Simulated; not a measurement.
**Geometry relaxation, with input and output: SiHF3 (charge −1) (part 1 of 2)**

System: SiHF3, charge −1, multiplicity 2.
Method: r2SCAN/def2-SVP, UKS.

The geometry comes from this level: PBE0-D4/def2-TZVP. Figures and captions count atoms from 1; the log counts them from 0 in places.

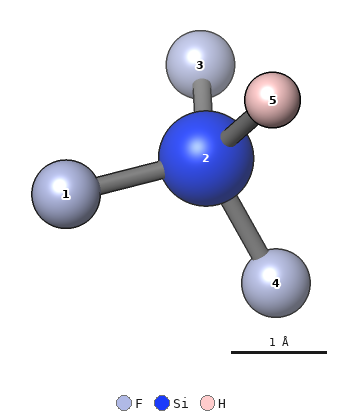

Fig. 1: The input geometry (ball-and-stick view, seen at a tilt; atoms are numbered from 1 in the order of the input). Bond lengths as drawn: F–Si 1.57 Å and H–Si 1.46 Å.

Input
```yaml
crystal:
  periodic: [false, false, false]
  atoms:
    - {symbol: F, position_ang: [-0.447100, -0.082200, 1.491300]}
    - {symbol: Si, position_ang: [0.040700, 0.001700, -0.001800]}
    - {symbol: F, position_ang: [-0.597100, 1.281400, -0.657200]}
    - {symbol: F, position_ang: [-0.495900, -1.263300, -0.767200]}
    - {symbol: H, position_ang: [1.499400, 0.062400, -0.065100]}
basis:
  gaussian:
    orbitals: def2-SVP
total_charge: -1
magnetization:
  spin_polarized: true
  initial_magnetization: 1
hamiltonian:
  xc: r2scan
relax: {}
```

Hardware: 1 thread of Arm Neoverse V2, 24 GiB of memory available, shared host.

Launched with:
```bash
dft run molecule.yaml --threads 1 --pin off --max-ram 3480MiB --events-out events.jsonl --progress --plain --runs-dir runs
```

What the program printed
```
The last accepted step is kept in runs//last_step.txt (removed where the run ends without a failure and the disk answers)
Functional definition: r2SCAN
  name "r2SCAN"
  parameter k0 = 0.174
  parameter k1 = 0.065
  parameter a1 = 4.9479
  exchange = r2scan_x(k0 = k0, k1 = k1, a1 = a1)
  correlation = r2scan_c
698 factors; their error is unknown
mean field evaluation 1: about -16031.5471 eV, gradient 9.9e0 eV
mean field evaluation 2: about -16031.6591 eV, gradient 9.8e0 eV
mean field evaluation 4: about -16032.3692 eV, gradient 9.9e-1 eV
mean field evaluation 8: about -16032.3235 eV, gradient 7.8e-2 eV
mean field evaluation 16: about -16032.3235 eV, gradient 6.6e-4 eV
mean field evaluation 32: about -16032.3235 eV, gradient 4.2e-6 eV
mean field evaluation 64: about -16032.2258 eV, gradient 1.1e0 eV
mean field -16032.32352769 eV, -589.1770225434 hartree, gradient 3.2e-7 eV, S^2 0.752418; 6 other end points of the search recorded, 0 dependent functions left out
the calculation of the forces begins
reference -16032.32354049 eV, -589.1770230137 hartree; 22, 21 occupied and 43, 44 virtual orbitals, 698 factors
relax step   1: F+E_penalty+E_count = -16032.32352769 eV  Δ(F+E_penalty+E_count) = +0.000e0 eV  max|allowed force component| = 3.757e0 eV/Å  Δτ_max = 0.0000 Å  (304 SCF iters, accepted)
these checks for a lower state are left out or cut short: starts, cluster_reference, orbital_swaps, neighbouring_geometries, increment
698 factors; their error is unknown
mean field -16033.04203945 eV, -589.2034273637 hartree, gradient 1.8e-5 eV, S^2 0.752846; 1 other end points of the search recorded, 0 dependent functions left out
[... from here on the field's lines of each further geometry are left out, up to the last ...]
relax step   2: F+E_penalty+E_count = -16033.04203945 eV  Δ(F+E_penalty+E_count) = -7.185e-1 eV  max|allowed force component| = 2.880e0 eV/Å  Δτ_max = 0.0590 Å  (56 SCF iters, accepted)
relax step   3: F+E_penalty+E_count = -16034.17755330 eV  Δ(F+E_penalty+E_count) = -1.136e0 eV  max|allowed force component| = 1.948e0 eV/Å  Δτ_max = 0.1926 Å  (37 SCF iters, accepted)
relax step   4: F+E_penalty+E_count = -16034.44486004 eV  Δ(F+E_penalty+E_count) = -2.673e-1 eV  max|allowed force component| = 2.506e0 eV/Å  Δτ_max = 0.1927 Å  (36 SCF iters, accepted)
relax step   5: F+E_penalty+E_count = -16034.90558978 eV  Δ(F+E_penalty+E_count) = -4.607e-1 eV  max|allowed force component| = 1.346e0 eV/Å  Δτ_max = 0.1184 Å  (31 SCF iters, accepted)
relax step   6: F+E_penalty+E_count = -16034.98668098 eV  Δ(F+E_penalty+E_count) = -8.109e-2 eV  max|allowed force component| = 2.998e-1 eV/Å  Δτ_max = 0.0330 Å  (29 SCF iters, accepted)
relax step   7: F+E_penalty+E_count = -16034.99029189 eV  Δ(F+E_penalty+E_count) = -3.611e-3 eV  max|allowed force component| = 7.600e-2 eV/Å  Δτ_max = 0.0216 Å  (26 SCF iters, accepted)
relax step   8: F+E_penalty+E_count = -16034.99054376 eV  Δ(F+E_penalty+E_count) = -2.519e-4 eV  max|allowed force component| = 2.038e-2 eV/Å  Δτ_max = 0.0037 Å  (29 SCF iters, accepted)
relax step   9: F+E_penalty+E_count = -16034.99055364 eV  Δ(F+E_penalty+E_count) = -9.879e-6 eV  max|allowed force component| = 7.215e-4 eV/Å  Δτ_max = 0.0007 Å  (22 SCF iters, accepted)
relax step  10: F+E_penalty+E_count = -16034.99074412 eV  Δ(F+E_penalty+E_count) = -1.905e-4 eV  max|allowed force component| = 7.579e-3 eV/Å  Δτ_max = 0.0261 Å  (31 SCF iters, accepted)
relax step  11: F+E_penalty+E_count = -16034.99146694 eV  Δ(F+E_penalty+E_count) = -7.228e-4 eV  max|allowed force component| = 2.491e-2 eV/Å  Δτ_max = 0.0272 Å  (32 SCF iters, accepted)
relax step  12: F+E_penalty+E_count = -16034.99152527 eV  Δ(F+E_penalty+E_count) = -5.833e-5 eV  max|allowed force component| = 2.524e-2 eV/Å  Δτ_max = 0.0011 Å  (22 SCF iters, accepted)
relax step  13: F+E_penalty+E_count = -16034.99224122 eV  Δ(F+E_penalty+E_count) = -7.160e-4 eV  max|allowed force component| = 4.753e-2 eV/Å  Δτ_max = 0.0135 Å  (30 SCF iters, accepted)
relax step  14: F+E_penalty+E_count = -16034.99692462 eV  Δ(F+E_penalty+E_count) = -4.683e-3 eV  max|allowed force component| = 1.508e-1 eV/Å  Δτ_max = 0.0374 Å  (31 SCF iters, accepted)
relax step  15: F+E_penalty+E_count = -16034.99769023 eV  Δ(F+E_penalty+E_count) = -7.656e-4 eV  max|allowed force component| = 1.413e-1 eV/Å  Δτ_max = 0.0053 Å  (31 SCF iters, accepted)
relax step  16: F+E_penalty+E_count = -16035.00816871 eV  Δ(F+E_penalty+E_count) = -1.048e-2 eV  max|allowed force component| = 3.169e-1 eV/Å  Δτ_max = 0.0590 Å  (30 SCF iters, accepted)
relax step  17: F+E_penalty+E_count = -16035.01952817 eV  Δ(F+E_penalty+E_count) = -1.136e-2 eV  max|allowed force component| = 3.687e-1 eV/Å  Δτ_max = 0.0305 Å  (32 SCF iters, accepted)
relax step  18: F+E_penalty+E_count = -16035.10431150 eV  Δ(F+E_penalty+E_count) = -8.478e-2 eV  max|allowed force component| = 5.936e-1 eV/Å  Δτ_max = 0.1170 Å  (32 SCF iters, accepted)
relax step  19: F+E_penalty+E_count = -16035.21461976 eV  Δ(F+E_penalty+E_count) = -1.103e-1 eV  max|allowed force component| = 1.071e0 eV/Å  Δτ_max = 0.1954 Å  (33 SCF iters, accepted)
relax step  20: F+E_penalty+E_count = -16035.31295505 eV  Δ(F+E_penalty+E_count) = -9.834e-2 eV  max|allowed force component| = 8.334e-1 eV/Å  Δτ_max = 0.1496 Å  (37 SCF iters, accepted)
relax step  21: F+E_penalty+E_count = -16035.29470820 eV  Δ(F+E_penalty+E_count) = +1.825e-2 eV  max|allowed force component| = 1.164e0 eV/Å  Δτ_max = 0.1153 Å  (36 SCF iters, rejected (line search))
relax step  22: F+E_penalty+E_count = -16035.35975594 eV  Δ(F+E_penalty+E_count) = -4.680e-2 eV  max|allowed force component| = 1.649e-1 eV/Å  Δτ_max = 0.0560 Å  (31 SCF iters, accepted)
relax step  23: F+E_penalty+E_count = -16035.35987429 eV  Δ(F+E_penalty+E_count) = -1.183e-4 eV  max|allowed force component| = 1.939e-1 eV/Å  Δτ_max = 0.0194 Å  (33 SCF iters, accepted)
relax step  24: F+E_penalty+E_count = -16035.36182321 eV  Δ(F+E_penalty+E_count) = -1.949e-3 eV  max|allowed force component| = 7.671e-2 eV/Å  Δτ_max = 0.0265 Å  (33 SCF iters, accepted)
relax step  25: F+E_penalty+E_count = -16035.36219480 eV  Δ(F+E_penalty+E_count) = -3.716e-4 eV  max|allowed force component| = 2.858e-2 eV/Å  Δτ_max = 0.0049 Å  (26 SCF iters, accepted)
the calculation of the forces begins
reference -16035.36223640 eV, -589.2886930286 hartree; 22, 21 occupied and 43, 44 virtual orbitals, 698 factors
relax step  26: F+E_penalty+E_count = -16035.36222717 eV  Δ(F+E_penalty+E_count) = -3.237e-5 eV  max|allowed force component| = 9.722e-3 eV/Å  Δτ_max = 0.0017 Å  (26 SCF iters, accepted)
698 factors; their error is unknown
mean field evaluation 256: about -16035.3622 eV, gradient 3.9e-5 eV
```

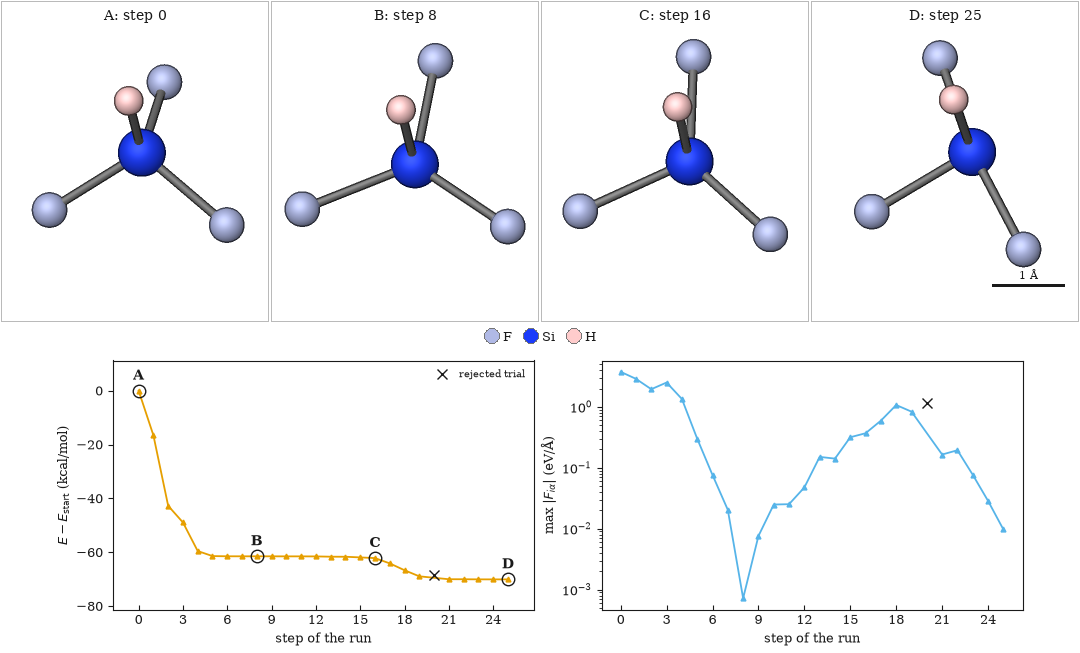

Fig. 2: Frames of the relaxation (ball-and-stick view, seen at a tilt) above the curves, on which the letters mark them (the first geometry is step 0 here and step 1 in the log).

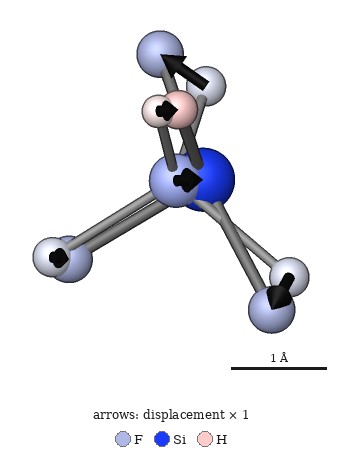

Fig. 3: Start (faint) and end (solid) with the displacements as black arrows, at true length (ball-and-stick view, seen at a tilt). The two geometries are laid on each other by the best rigid fit. The largest moves after the best rigid fit, 0.59 Å, are those of F3 and F4. Largest moves by element: F 0.59 Å, Si 0.34 Å, H 0.24 Å. Among the contacts that change: Si2–F3 1.573 → 1.717 Å, F1–Si2 1.573 → 1.677 Å, Si2–H5 1.461 → 1.531 Å. Among the angles that change: F3–Si2–F4 108.3° → 167.4°, F3–Si2–H5 110.7° → 94.9°, F1–Si2–F3 108.3° → 92.5°. Over 25 geometry steps the energy falls by 70.1 kcal/mol. Largest force component: 3.8 eV/Å at the start, 0.0097 eV/Å at the end. The line search rejected the trial step at point 20 (counted from 0) and went back. (Atoms are counted from 1 in the order of the input.)

```
mean field -16035.36222717 eV, -589.2886926895 hartree, gradient 1.6e-5 eV, S^2 0.752263; 1 other end points of the search recorded, 0 dependent functions left out
the calculation of the forces begins
reference -16035.36223640 eV, -589.2886930286 hartree; 22, 21 occupied and 43, 44 virtual orbitals, 698 factors
Total energy: -16035.36223640 eV, -589.2886930286 hartree
Atom 0 at    -0.474580    -0.073765     1.392485 Å, force    -0.000014    -0.000164    -0.004712 eV/Å
Atom 1 at    -0.183381     0.002205    -0.257353 Å, force     0.004374     0.000543     0.009722 eV/Å
Atom 2 at    -0.411797     1.703562    -0.295222 Å, force    -0.000046    -0.002279    -0.002286 eV/Å
Atom 3 at    -0.268260    -1.704299    -0.426961 Å, force    -0.000324     0.002032    -0.001809 eV/Å
Atom 4 at     1.338018     0.072297    -0.412949 Å, force    -0.003991    -0.000132    -0.000915 eV/Å
Dipole moment:    -0.059131    -0.004469     0.049943 e Å
```

Trajectory as extended XYZ (Å, eV, eV/Å), 26 frames, from step=1 to step=26
```
5
Properties=species:S:1:pos:R:3:forces:R:3 step=1 energy=-16032.32353
F    -0.4471   -0.0822    1.4913   -0.5464  -0.1854   3.7566
Si    0.0407    0.0017   -0.0018   -0.6690  -0.0252   0.0333
F    -0.5971    1.2814   -0.6572   -0.9284   3.2764  -1.6947
F    -0.4959   -1.2633   -0.7672   -0.6703  -3.1814  -1.9723
H     1.4994    0.0624   -0.0651    2.8142   0.1156  -0.1229
5
Properties=species:S:1:pos:R:3:forces:R:3 step=2 energy=-16033.04204
F    -0.4492   -0.0848    1.5481    0.0022  -0.1291   2.8801
Si   -0.0043   -0.0001    0.0002   -0.7930  -0.0254   0.0400
F    -0.6050    1.3314   -0.6832   -0.2933   2.5449  -1.3290
F    -0.4997   -1.3113   -0.7974   -0.0916  -2.4354  -1.5385
H     1.5583    0.0647   -0.0677    1.1758   0.0450  -0.0526
5
Properties=species:S:1:pos:R:3:forces:R:3 step=3 energy=-16034.17755
F    -0.3991   -0.0911    1.7339    0.9391   0.0437  -0.1727
Si   -0.1741   -0.0065    0.0079   -0.8845  -0.0480   0.0328
F    -0.5744    1.4995   -0.7721    0.9535  -0.0771   0.0188
F    -0.4550   -1.4676   -0.8997    0.9396   0.1568   0.0343
H     1.6026    0.0657   -0.0700   -1.9477  -0.0753   0.0869
5
Properties=species:S:1:pos:R:3:forces:R:3 step=4 energy=-16034.44486
F    -0.2695   -0.0892    1.8092   -0.2184   0.0633  -1.6667
Si   -0.3585   -0.0150    0.0156    2.5063   0.1068  -0.1090
F    -0.4526    1.5763   -0.8149   -0.0480  -1.4898   0.7805
F    -0.3295   -1.5312   -0.9488   -0.1615   1.4079   0.9054
H     1.4102    0.0591   -0.0611   -2.0784  -0.0882   0.0897
```

Cost: the run behind this (5 atoms in its input) took 3.3 min of wall time on one thread of Arm Neoverse V2. The machine was shared, and the program was a development build.
